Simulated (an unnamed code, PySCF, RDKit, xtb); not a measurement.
# C3H7K: a search for the lowest isomer, part 2 of 2

Given the formula C3H7K and nothing else, which arrangement of the atoms is the most stable in the gas at 298.15 K, and what are its properties?

xtb, the unnamed code and PySCF; isolated molecules. The steps go on from the part before.

## (12) Free energies and the winner

Energies in kcal/mol from c517a; G adds the thermal terms to the CCSD(T)/def2-SVP + MP2/def2-TZVPP - MP2/def2-SVP energy. The columns left of the relaxed level are at the tight-binding geometries.

```
label       SMILES     spin  GFN2-xTB  HF/STO-3G  r2SCAN-D4/def2-SVP  PBE0-D3(BJ)/def2-SVP  HF/def2-SVP  MP2/def2-SVP  CCSD(T)/def2-SVP + MP2/def2-TZVPP - MP2/def2-SVP    G  share at equilibrium     T1
c517a   CC[CH2][K]  singlet       0.0        0.0                 0.0                   0.0          0.0           0.0                                               0.0  0.0                82.3 %  0.022
c517b   CC[CH2][K]  singlet       0.6       -0.1                 0.7                   0.6          0.0           0.1                                               0.5  0.9                17.3 %  0.022
c708a  C[CH](C)[K]  singlet       0.5        1.0                 3.0                   3.0          3.7           3.0                                               3.1  3.2                 0.4 %  0.028
```

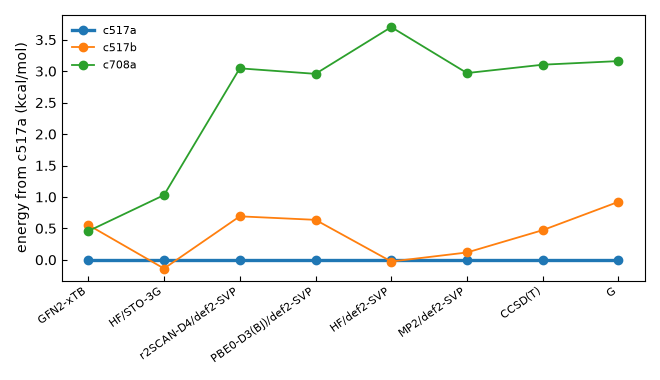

The finalists at each level, measured from c517a.

Lowest found: c517a, `CC[CH2][K]`, a singlet of point group C1. Bond lengths: C1–C2 1.526 Å, C2–C3 1.521 Å, C3–K4 2.722 Å, C1–H5 1.103 Å, C1–H6 1.104 Å, C1–H7 1.108 Å, C2–H8 1.115 Å, C2–H9 1.107 Å, C3–H10 1.109 Å, C3–H11 1.106 Å. Some angles: C1–C2–C3 114.5°, C2–C3–K4 112.1°, C1–C2–H8 106.3°, C1–C2–H9 108.1°, C3–C2–H8 112.7°, C3–C2–H9 110.1°, C2–C1–H5 112.7°, C2–C1–H6 110.9°, C2–C1–H7 111.5°, C2–C3–H10 109.6°.

```xyz
11

C    -1.5335    1.1500    0.0756
C    -1.5697    0.2462    1.3042
C    -0.2115   -0.2830    1.7392
K     1.2199   -1.2742   -0.3529
H    -2.5194    1.5836   -0.1638
H    -0.8307    1.9878    0.2246
H    -1.1939    0.6000   -0.8241
H    -2.0816    0.8277    2.1059
H    -2.2559   -0.5958    1.0921
H     0.3890    0.5429    2.1725
H    -0.3304   -1.0244    2.5512
```

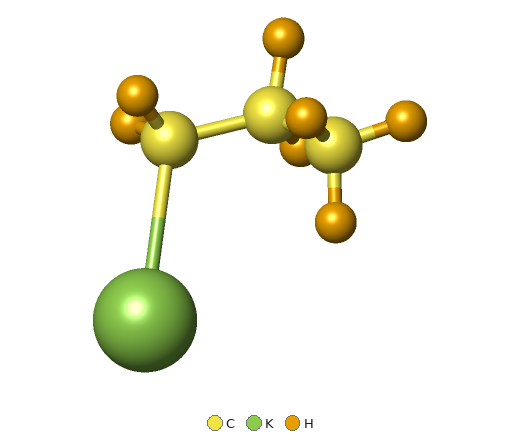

The lowest structure found, seen from a chosen angle (carbon yellow, potassium green, hydrogen amber).

## (13) Density, orbitals and dipole (PBE0/def2-TZVPD)

Contents of input.yaml:

```yaml
crystal:
  periodic: [false, false, false]
  atoms:
    - symbol: C
      position_ang: [-1.533516, 1.149993, 0.075614]
    - symbol: C
      position_ang: [-1.569744, 0.246210, 1.304152]
    - symbol: C
      position_ang: [-0.211483, -0.283048, 1.739153]
    - symbol: K
      position_ang: [1.219930, -1.274211, -0.352946]
    - symbol: H
      position_ang: [-2.519445, 1.583575, -0.163809]
    - symbol: H
      position_ang: [-0.830703, 1.987758, 0.224637]
    - symbol: H
      position_ang: [-1.193929, 0.600024, -0.824111]
    - symbol: H
      position_ang: [-2.081627, 0.827659, 2.105906]
    - symbol: H
      position_ang: [-2.255924, -0.595815, 1.092113]
    - symbol: H
      position_ang: [0.389007, 0.542905, 2.172521]
    - symbol: H
      position_ang: [-0.330433, -1.024383, 2.551173]
basis:
  gaussian:
    orbitals: def2-TZVPD
hamiltonian:
  xc: {name: PBE0}
output: {forces: true, orbitals: {seedname: orbitals}}
```

Started as:

```
$ dft run input.yaml --threads 2 --pin off --max-ram 4350MiB --events-out events.jsonl --progress --plain --runs-dir runs
```

The log of the run, shortened:

```text
Warning: RAYON_NUM_THREADS=2 ignored (pool sized by the plan → 2); use --threads N
Functional definition: PBE0
  name "PBE0"
[...]
1254 factors; their error is unknown
[...]
mean field -19541.32989802 eV, -718.1306281631 hartree, gradient 2.2e-5 eV, S^2 0.000000; 0 other end points of the search recorded, 0 dependent functions left out
[...]
reference -19541.32994239 eV, -718.1306297936 hartree; 22, 22 occupied and 188, 188 virtual orbitals, 1254 factors
[...]
Atom 6 at    -1.193929     0.600024    -0.824111 Å, force    -0.075461     0.113364     0.212245 eV/Å
Atom 7 at    -2.081627     0.827659     2.105906 Å, force     0.115363    -0.122633    -0.175597 eV/Å
Atom 8 at    -2.255924    -0.595815     1.092113 Å, force     0.176285     0.187266     0.044840 eV/Å
Atom 9 at     0.389007     0.542905     2.172521 Å, force    -0.119918    -0.185578    -0.119318 eV/Å
Atom 10 at    -0.330433    -1.024383     2.551173 Å, force     0.027871     0.149143    -0.204131 eV/Å
Dipole moment:     0.855170    -0.595584    -1.033496 e Å
```

Run time: 23 s. Hardware: 2 threads of AMD EPYC (Zen 3), shared host; peak memory 0.52 GiB.

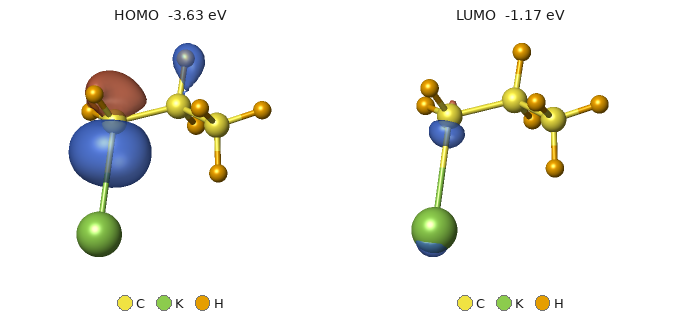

Frontier orbitals of this run, surfaces at ±0.2 Å^-3/2.

## (14) Frequencies after a tight-binding relaxation (GFN2-xTB)

Contents of start.xyz:

```xyz
11
c517a
C     -1.533516     1.149993     0.075614
C     -1.569744     0.246210     1.304152
C     -0.211483    -0.283048     1.739153
K      1.219930    -1.274211    -0.352946
H     -2.519445     1.583575    -0.163809
H     -0.830703     1.987758     0.224637
H     -1.193929     0.600024    -0.824111
H     -2.081627     0.827659     2.105906
H     -2.255924    -0.595815     1.092113
H      0.389007     0.542905     2.172521
H     -0.330433    -1.024383     2.551173
```

Started as:

```
$ xtb start.xyz --gfn 2 --ohess tight
```

The log of the run, shortened:

```text
[...]
         ::                     SUMMARY                     ::
         :::::::::::::::::::::::::::::::::::::::::::::::::::::
         :: total energy             -10.137716736575 Eh    ::
         :: gradient norm              0.000320454716 Eh/a0 ::
         :: HOMO-LUMO gap              1.325458731424 eV    ::
         ::.................................................::
         :: SCC energy               -10.281410202295 Eh    ::
         :: -> isotropic ES            0.036842149654 Eh    ::
         :: -> anisotropic ES          0.004812793752 Eh    ::
         :: -> anisotropic XC          0.006198275903 Eh    ::
         :: -> dispersion             -0.005119407372 Eh    ::
         :: repulsion energy           0.143693465720 Eh    ::
         :: add. restraining           0.000000000000 Eh    ::
         :: total charge               0.000000000000 e     ::
         :::::::::::::::::::::::::::::::::::::::::::::::::::::
[...]
          | TOTAL ENERGY              -10.137716736584 Eh   |
          | TOTAL ENTHALPY            -10.041472530716 Eh   |
          | TOTAL FREE ENERGY         -10.079394352622 Eh   |
          | GRADIENT NORM               0.000320390696 Eh/α |
[...]
```

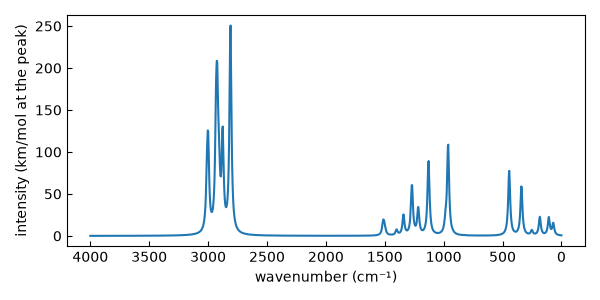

Harmonic infrared spectrum, unscaled, lines broadened by 10 cm⁻¹.

## (15) Electronic excitations (TD-PBE0/def2-SVPD)

An in-house driver calls PySCF's response routines at TD-PBE0/def2-SVPD; it has no typed input.

The log of the run:

```text
coarse grid: 10016 points
cycle   1  E = -717.8059631342  dE =  2.722e-02  |g| = 5.884e-01  |ddm| = 3.613e+00
cycle   2  E = -716.9948605442  dE =  8.111e-01  |g| = 1.339e+00  |ddm| = 2.670e+00
cycle   3  E = -717.9012223408  dE = -9.064e-01  |g| = 2.359e-01  |ddm| = 2.408e+00
cycle   4  E = -717.9185215912  dE = -1.730e-02  |g| = 1.057e-01  |ddm| = 4.911e-01
cycle   5  E = -717.9225935203  dE = -4.072e-03  |g| = 1.963e-02  |ddm| = 2.476e-01
cycle   6  E = -717.9226939384  dE = -1.004e-04  |g| = 1.041e-02  |ddm| = 5.428e-02
cycle   7  E = -717.9227228182  dE = -2.888e-05  |g| = 3.798e-03  |ddm| = 1.469e-02
cycle   8  E = -717.9227261510  dE = -3.333e-06  |g| = 1.786e-03  |ddm| = 4.065e-03
final grid: 83912 points
cycle   9  E = -717.9336608937  dE = -1.563e-05  |g| = 5.106e-03  |ddm| = 6.094e-02
cycle  10  E = -717.9336540776  dE =  6.816e-06  |g| = 6.974e-03  |ddm| = 1.515e-02
cycle  11  E = -717.9336676065  dE = -1.353e-05  |g| = 1.178e-03  |ddm| = 1.042e-02
cycle  12  E = -717.9336680456  dE = -4.392e-07  |g| = 1.769e-04  |ddm| = 2.444e-03
cycle  13  E = -717.9336680540  dE = -8.315e-09  |g| = 2.832e-05  |ddm| = 3.004e-04
cycle  14  E = -717.9336680542  dE = -2.033e-10  |g| = 1.195e-05  |ddm| = 7.953e-05
converged SCF energy = -717.9336680542

Static polarisability (au): isotropic 111.702, principal 76.278 86.017 172.811

Singlet excitations
state   eV       nm        f      main configurations
  1   2.0394    607.9   0.21118   H->L 1.00
  2   2.6409    469.5   0.07630   H->L+1 0.75, H->L+2 0.24
  3   2.6771    463.1   0.08374   H->L+2 0.75, H->L+1 0.23
  4   3.0390    408.0   0.00364   H->L+3 0.98
  5   3.6999    335.1   0.04829   H->L+4 0.99
  6   4.5120    274.8   0.00760   H->L+7 0.51, H->L+5 0.47
  7   4.6233    268.2   0.03489   H->L+6 0.80, H->L+7 0.11
  8   4.6381    267.3   0.03920   H->L+5 0.44, H->L+7 0.36, H->L+6 0.18

Triplet excitations (Tamm-Dancoff, eV): 1.1085 2.5848 2.6161
```

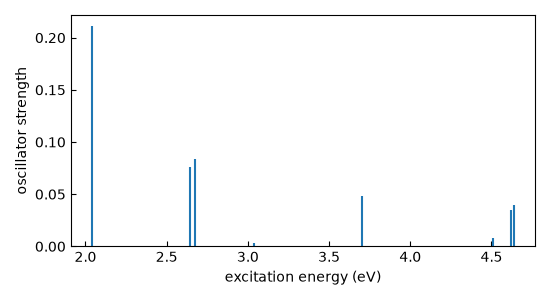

Vertical excitations as sticks.

The roots found:

```
excited state  energy (eV)  strength
            1        2.039    0.2112
            2        2.641    0.0763
            3        2.677    0.0837
            4        3.039    0.0036
            5        3.700    0.0483
            6        4.512    0.0076
            7        4.623    0.0349
            8        4.638    0.0392
```

## (16) NMR shieldings (GIAO PBE0/pcSseg-1)

An in-house driver calls PySCF's response routines at GIAO PBE0/pcSseg-1; it has no typed input.

The log of the run:

```text
coarse grid: 10016 points
cycle   1  E = -717.8798991174  dE =  4.028e-02  |g| = 6.046e-01  |ddm| = 2.741e+00
cycle   2  E = -717.0878729953  dE =  7.920e-01  |g| = 1.357e+00  |ddm| = 2.544e+00
cycle   3  E = -717.9763390044  dE = -8.885e-01  |g| = 2.480e-01  |ddm| = 2.375e+00
cycle   4  E = -717.9933627053  dE = -1.702e-02  |g| = 1.104e-01  |ddm| = 3.316e-01
cycle   5  E = -717.9977687747  dE = -4.406e-03  |g| = 2.288e-02  |ddm| = 2.143e-01
cycle   6  E = -717.9978824241  dE = -1.136e-04  |g| = 1.269e-02  |ddm| = 5.064e-02
cycle   7  E = -717.9979255906  dE = -4.317e-05  |g| = 3.045e-03  |ddm| = 1.455e-02
cycle   8  E = -717.9979278296  dE = -2.239e-06  |g| = 1.428e-03  |ddm| = 3.206e-03
final grid: 83912 points
cycle   9  E = -718.0080109060  dE = -1.476e-05  |g| = 5.973e-03  |ddm| = 1.537e-02
cycle  10  E = -718.0080003427  dE =  1.056e-05  |g| = 8.338e-03  |ddm| = 1.546e-02
cycle  11  E = -718.0080194943  dE = -1.915e-05  |g| = 1.395e-03  |ddm| = 1.136e-02
cycle  12  E = -718.0080200428  dE = -5.485e-07  |g| = 2.865e-04  |ddm| = 2.268e-03
cycle  13  E = -718.0080200629  dE = -2.014e-08  |g| = 3.563e-05  |ddm| = 3.197e-04
cycle  14  E = -718.0080200631  dE = -2.317e-10  |g| = 1.230e-05  |ddm| = 4.566e-05
converged SCF energy = -718.0080200631

GIAO shielding tensors (ppm)
atom      isotropic    diamagn.    paramagn.     s11        s22        s33       span
  0 C      155.219     247.643     -92.423    131.597    151.400    182.660     51.063
  1 C      154.924     241.039     -86.115    143.611    152.669    168.492     24.881
  2 C      162.324     241.871     -79.547    135.497    157.516    193.959     58.462
  3 K     1231.550    1328.206     -96.656   1171.502   1197.909   1325.238    153.736
  4 H       29.736      28.453       1.283     25.335     27.168     36.704     11.369
  5 H       30.486      29.931       0.555     27.670     28.428     35.361      7.690
  6 H       31.239      30.998       0.242     28.732     30.174     34.812      6.080
  7 H       28.653      26.974       1.679     22.735     27.636     35.589     12.854
  8 H       30.081      28.869       1.212     25.718     28.834     35.693      9.975
  9 H       31.235      29.243       1.992     27.630     29.908     36.167      8.538
 10 H       30.387      29.246       1.142     26.272     29.261     35.629      9.357
```

Isotropic shieldings, averaged over atoms that the bond graph makes equivalent (absolute, not shifts):

```
     atoms  shielding (ppm)
        C1            155.2
        C2            154.9
        C3            162.3
        K4           1231.5
H5, H6, H7            30.49
    H8, H9            29.37
  H10, H11            30.81
```

## (17) The cation at the same geometry (PBE0/def2-TZVPD)

Contents of input.yaml:

```yaml
crystal:
  periodic: [false, false, false]
  atoms:
    - {symbol: C, position_ang: [-1.533516, 1.149993, 0.075614]}
    - {symbol: C, position_ang: [-1.569744, 0.246210, 1.304152]}
    - {symbol: C, position_ang: [-0.211483, -0.283048, 1.739153]}
    - {symbol: K, position_ang: [1.219930, -1.274211, -0.352946]}
    - {symbol: H, position_ang: [-2.519445, 1.583575, -0.163809]}
    - {symbol: H, position_ang: [-0.830703, 1.987758, 0.224637]}
    - {symbol: H, position_ang: [-1.193929, 0.600024, -0.824111]}
    - {symbol: H, position_ang: [-2.081627, 0.827659, 2.105906]}
    - {symbol: H, position_ang: [-2.255924, -0.595815, 1.092113]}
    - {symbol: H, position_ang: [0.389007, 0.542905, 2.172521]}
    - {symbol: H, position_ang: [-0.330433, -1.024383, 2.551173]}
basis:
  gaussian:
    orbitals: def2-TZVPD
total_charge: 1
magnetization:
  spin_polarized: true
  initial_magnetization: 1
hamiltonian:
  xc: pbe0
```

Started as:

```
$ dft run input.yaml --threads 2 --pin off --max-ram 4350MiB --events-out events.jsonl --progress --plain --runs-dir runs
```

The log of the run, shortened:

```text
Warning: RAYON_NUM_THREADS=2 ignored (pool sized by the plan → 2); use --threads N
[... 2 set-up lines as earlier in the session ...]
[...]
1254 factors; their error is unknown
[...]
mean field -19536.08465020 eV, -717.9378688609 hartree, gradient 1.5e-5 eV, S^2 0.753787; 0 other end points of the search recorded, 0 dependent functions left out
reference -19536.08469205 eV, -717.9378703992 hartree; 22, 21 occupied and 188, 189 virtual orbitals, 1254 factors
Total energy: -19536.08469205 eV, -717.9378703992 hartree
```

Run time: 26 s. Hardware: 2 threads of AMD EPYC (Zen 3), shared host; peak memory 0.63 GiB.

Difference from the parent: 5.25 eV.

## (18) The anion at the same geometry (PBE0/def2-TZVPD)

Changes to input.yaml since step 17:

```diff
@@ -15,9 +15,6 @@
 basis:
-  gaussian:
-    orbitals: def2-TZVPD
-total_charge: 1
-magnetization:
-  spin_polarized: true
-  initial_magnetization: 1
-hamiltonian:
-  xc: pbe0
+  gaussian: {orbitals: def2-TZVPD}
+total_charge: -1
+magnetization: {spin_polarized: true, initial_magnetization: 1}
+hamiltonian: {xc: {name: PBE0}}
+scf: {lower_state_search: "off"}
```

Started as:

```
$ dft run input.yaml --threads 2 --pin off --max-ram 4350MiB --events-out events.jsonl --progress --plain --runs-dir runs
```

The log of the run, shortened:

```text
Warning: RAYON_NUM_THREADS=2 ignored (pool sized by the plan → 2); use --threads N
[... 2 set-up lines as earlier in the session ...]
[...]
1254 factors; their error is unknown
[...]
mean field -19541.67712250 eV, -718.1433884274 hartree, gradient 4.3e-6 eV, S^2 0.751760; 0 other end points of the search recorded, 0 dependent functions left out
reference -19541.67719110 eV, -718.1433909485 hartree; 23, 22 occupied and 187, 188 virtual orbitals, 1254 factors
Total energy: -19541.67719110 eV, -718.1433909485 hartree
Checks for a lower state left out: stability, starts, cluster_reference, orbital_swaps, neighbouring_geometries, increment
```

Run time: 18 s. Hardware: 2 threads of AMD EPYC (Zen 3), shared host; peak memory 0.56 GiB.

Parent less the species with the added electron: 0.35 eV.

## (19) The triplet at the same geometry (PBE0/def2-TZVPD)

Contents of input.yaml:

```yaml
basis:
  gaussian:
    orbitals: def2-TZVPD
crystal:
  periodic: [false, false, false]
  atoms:
    - symbol: C
      position_ang: [-1.533516, 1.149993, 0.075614]
    - symbol: C
      position_ang: [-1.569744, 0.246210, 1.304152]
    - symbol: C
      position_ang: [-0.211483, -0.283048, 1.739153]
    - symbol: K
      position_ang: [1.219930, -1.274211, -0.352946]
    - symbol: H
      position_ang: [-2.519445, 1.583575, -0.163809]
    - symbol: H
      position_ang: [-0.830703, 1.987758, 0.224637]
    - symbol: H
      position_ang: [-1.193929, 0.600024, -0.824111]
    - symbol: H
      position_ang: [-2.081627, 0.827659, 2.105906]
    - symbol: H
      position_ang: [-2.255924, -0.595815, 1.092113]
    - symbol: H
      position_ang: [0.389007, 0.542905, 2.172521]
    - symbol: H
      position_ang: [-0.330433, -1.024383, 2.551173]
magnetization:
  spin_polarized: true
  initial_magnetization: 2
hamiltonian:
  xc: {name: PBE0}
```

Started as:

```
$ dft run input.yaml --threads 2 --pin off --max-ram 4350MiB --events-out events.jsonl --progress --plain --runs-dir runs
```

The log of the run, shortened:

```text
Warning: RAYON_NUM_THREADS=2 ignored (pool sized by the plan → 2); use --threads N
[... 2 set-up lines as earlier in the session ...]
[...]
1254 factors; their error is unknown
[...]
mean field -19539.86081538 eV, -718.0766403720 hartree, gradient 3.5e-5 eV, S^2 2.003867; 2 other end points of the search recorded, 0 dependent functions left out
reference -19539.86088394 eV, -718.0766428913 hartree; 23, 21 occupied and 187, 189 virtual orbitals, 1254 factors
Total energy: -19539.86088394 eV, -718.0766428913 hartree
```

It took 29 s on 2 threads of AMD EPYC (Zen 3), shared host; peak memory 0.64 GiB.

It lies 1.47 eV above the singlet.

## (20) Summary of results

What follows sums up all 2 parts.

```
                                                       quantity                                                                    value
                                         lowest structure found                                                  CC[CH2][K], singlet, C1
                                                  next finalist                            CC[CH2][K], singlet, 0.9 kcal/mol higher in G
                      share at equilibrium, among the finalists                                                                   82.3 %
                                                         funnel  21 starts, 19 minima at GFN2-xTB, 7 screening runs, 3 relaxed, 3 ranked
harmonic wavenumbers, lowest and highest (PBE0-D3(BJ)/def2-SVP)                                                         58 and 3119 cm⁻¹
                            rotational constants, same geometry                                            0.3065, 0.07242, 0.06184 cm⁻¹
                                dipole moment (PBE0/def2-TZVPD)                                                                   7.05 D
                                  HOMO energy (PBE0/def2-TZVPD)                                                                 -3.63 eV
                                  LUMO energy (PBE0/def2-TZVPD)                                                                 -1.17 eV
                                HOMO–LUMO gap (PBE0/def2-TZVPD)                                                                  2.46 eV
                          lowest excitation (TD-PBE0/def2-SVPD)                                                      2.04 eV (f = 0.211)
            lowest triplet excitation, same level, Tamm-Dancoff                                                                  1.11 eV
                                     vertical ionisation energy                                                                  5.25 eV
                                     vertical electron affinity                                                                  0.35 eV
                                  vertical triplet less singlet                                                                 +1.47 eV
```

**Reading.** `CC[CH2][K]` comes out lowest. The next finalist is drawn with the same bonds, or is the same ion pair with the metal elsewhere. At 0.9 kcal/mol the two aren't resolved. GFN2-xTB, HF/STO-3G, r2SCAN-D4/def2-SVP, PBE0-D3(BJ)/def2-SVP, HF/def2-SVP and MP2/def2-SVP already put its bonding pattern lowest among the structures in one piece. A large T1 diagnostic among the finalists warns that one reference determinant may not suffice. It concerns: the winner; the finalist CC[CH2][K] (singlet); the finalist C[CH](C)[K] (singlet). Lowest found is not proven lowest: the search is finite, and each finalist counts with one conformer. Patterns outside the rules of the enumeration were met only by chance. Bonds to the alkali or alkaline-earth atom are largely ionic, and its place along soft bends is ill-defined.
